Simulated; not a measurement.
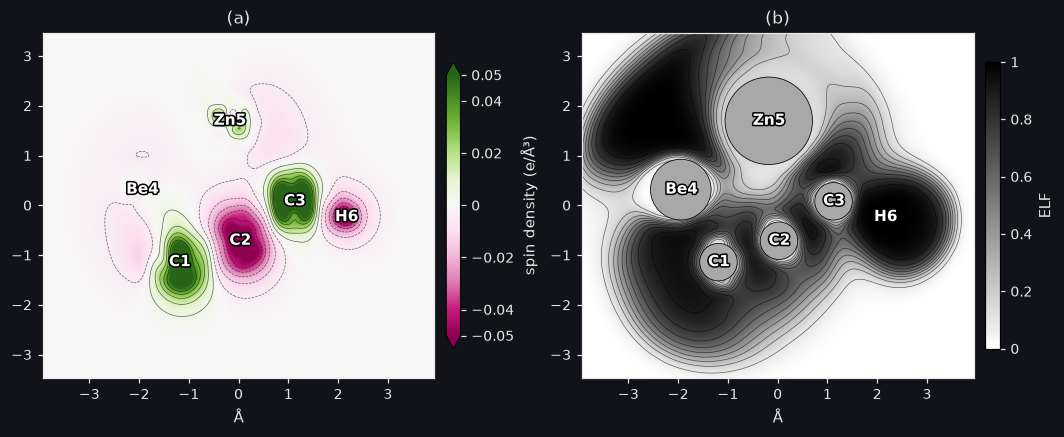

*C$_{3}$HBeZn (doublet). (a) spin density; (b) ELF on the molecular plane. Grey discs cover the atomic cores in the ELF map.*

Geometry: PBE0-D3(BJ)/def2-SVP.

Theory: isolated molecule in a Gaussian basis; Kohn-Sham density functional theory, functional PBE0.

```yaml
atoms:
  - { symbol: C, position_ang: [0.5997, 1.6511, -2.2233] }
  - { symbol: C, position_ang: [0.2513, 0.5575, -1.6361] }
  - { symbol: C, position_ang: [-0.4670, -0.4492, -1.0877] }
  - { symbol: Be, position_ang: [-0.9042, 2.2462, -2.5101] }
  - { symbol: Zn, position_ang: [-2.1672, 0.6181, -1.6214] }
  - { symbol: H, position_ang: [-0.0837, -1.3547, -0.6147] }
```

Q: Describe what can be read from this map.

A: The section cuts through C, Be, Zn and H sites.
C–C (1.29 Å): the ELF peaks at about 0.90 between the atoms; a short, multiple covalent bond.
C–Be (1.64 Å): the ELF peaks at about 0.90 in the valence shell of C, 0.8 Å from its nucleus, and is about 0.85 at the midpoint.
C–Zn (2.08 Å): the ELF peaks at about 0.85 in the valence shell of C, 0.7 Å from its nucleus, and is about 0.30 at the midpoint.
C–H (1.09 Å): the ELF climbs to about 1 towards the hydrogen, as it does in any bond to H; a covalent bond by its length.
C–C (1.35 Å): the ELF peaks at about 0.90 between the atoms, as expected for localised, covalent bonding.
The unpaired spin (1 electron) lies mostly on C3 (about 0.5), C1 (about 0.4) and Be4 (about 0.1), in electrons by Hirshfeld's partition.

The run behind this (6 atoms in its input) took 10 s of wall time on 2 threads of Intel Xeon Platinum 8375C (Ice Lake). Command: `dft run input.yaml --threads 2 --pin off --max-ram 4350MiB --events-out events.jsonl --progress --plain --runs-dir runs`. The host was shared, and the program was a development build.
